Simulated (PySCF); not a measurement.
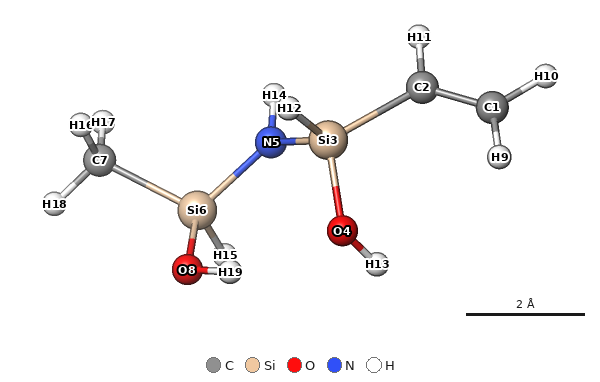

Figure 1. The structure as given in the input (ball-and-stick view, seen at a tilt; atoms are numbered from 1 in the order of the input).

**Run report: C3H11NO2Si2, NMR shielding calculation**

The run: NMR shielding calculation of C3H11NO2Si2. Method and program: GIAO BHandHLYP/6-31G* NMR shielding, non-relativistic, gas phase (PySCF 2.14.0).

The run did not end well. The geometry comes from this level: GFN2-xTB.

The input:
```
{"job": {"xc": "BHandHLYP", "basis": "6-31G*", "scf": {"diis": false, "max_cycle": 77}, "kind": "nmr", "pop": false}, "charge": 0, "multiplicity": 1}
C      3.660169    -0.692225    -0.448740
C      2.664355     0.108046    -0.104854
Si     0.934753    -0.494400     0.327165
O      0.589704    -1.965816    -0.305310
N     -0.187290     0.651514    -0.310960
Si    -1.850702     0.353289    -0.743058
C     -3.028842     1.503979     0.187942
O     -2.210485    -1.181495    -0.364823
H      3.525195    -1.760380    -0.512500
H      4.651822    -0.331599    -0.678725
H      2.861858     1.170661    -0.045179
H      0.758353    -0.796207     1.747365
H      0.789691    -2.140223    -1.221737
H      0.093013     1.615893    -0.294651
H     -1.949887     0.530081    -2.200194
H     -2.922097     1.406926     1.264208
H     -2.855294     2.542970    -0.072696
H     -4.057607     1.271116    -0.063636
H     -1.476513    -1.782880    -0.234307
```

The first line tells a small driver script what to run in PySCF; the rest is the geometry in Å.

Machine: 1 CPU thread, shared host.

Run as:
```bash
OMP_NUM_THREADS=1 python <driver script> task.json out
```

Log:
```
final grid: 149976 points
cycle   1  E = -904.8528392002  dE =  9.799e-01  |g| = 9.283e-01  |ddm| = 3.826e+00
cycle   2  E = -904.8568676086  dE = -4.028e-03  |g| = 9.465e-01  |ddm| = 1.354e+00
cycle   3  E = -904.8425279428  dE =  1.434e-02  |g| = 1.008e+00  |ddm| = 1.329e+00
cycle   4  E = -904.7915567075  dE =  5.097e-02  |g| = 1.122e+00  |ddm| = 1.460e+00
cycle   5  E = -904.7623501326  dE =  2.921e-02  |g| = 1.212e+00  |ddm| = 1.568e+00
cycle   6  E = -904.6624549547  dE =  9.990e-02  |g| = 1.389e+00  |ddm| = 1.795e+00
cycle   7  E = -904.6142195468  dE =  4.824e-02  |g| = 1.510e+00  |ddm| = 1.955e+00
cycle   8  E = -904.4054576331  dE =  2.088e-01  |g| = 1.789e+00  |ddm| = 2.335e+00
cycle   9  E = -904.3241833326  dE =  8.127e-02  |g| = 1.952e+00  |ddm| = 2.568e+00
cycle  10  E = -903.8024146140  dE =  5.218e-01  |g| = 2.450e+00  |ddm| = 3.300e+00
[... 57 cycles left out ...]
cycle  68  E = -372.7583162549  dE =  1.603e+01  |g| = 1.568e+01  |ddm| = 7.187e+01
cycle  69  E = -388.7914813649  dE = -1.603e+01  |g| = 1.249e+01  |ddm| = 7.187e+01
cycle  70  E = -372.7583162549  dE =  1.603e+01  |g| = 1.568e+01  |ddm| = 7.187e+01
cycle  71  E = -388.7914813649  dE = -1.603e+01  |g| = 1.249e+01  |ddm| = 7.187e+01
cycle  72  E = -372.7583162549  dE =  1.603e+01  |g| = 1.568e+01  |ddm| = 7.187e+01
cycle  73  E = -388.7914813649  dE = -1.603e+01  |g| = 1.249e+01  |ddm| = 7.187e+01
cycle  74  E = -372.7583162549  dE =  1.603e+01  |g| = 1.568e+01  |ddm| = 7.187e+01
cycle  75  E = -388.7914813649  dE = -1.603e+01  |g| = 1.249e+01  |ddm| = 7.187e+01
cycle  76  E = -372.7583162549  dE =  1.603e+01  |g| = 1.568e+01  |ddm| = 7.187e+01
cycle  77  E = -388.7914813649  dE = -1.603e+01  |g| = 1.249e+01  |ddm| = 7.187e+01
SCF not converged, last energy = -388.7914813649
```

Outcome:

| quantity | value |
| --- | --- |
| outcome | not converged |
| total energy | −388.791481 hartree |
| HOMO | −147.41 eV |
| LUMO | −140.86 eV |
| dipole moment | 783.11 D |
| wall time | 2 min |
| peak memory | 0.68 GiB |

Diagnosis:

Some settings of this run were drawn to be unusual or wrong. The run did not converge. At least one of its steps failed, so the values that rest on that step are not results.

Hardware: one thread of Arm Neoverse N1. The machine was shared with other jobs.
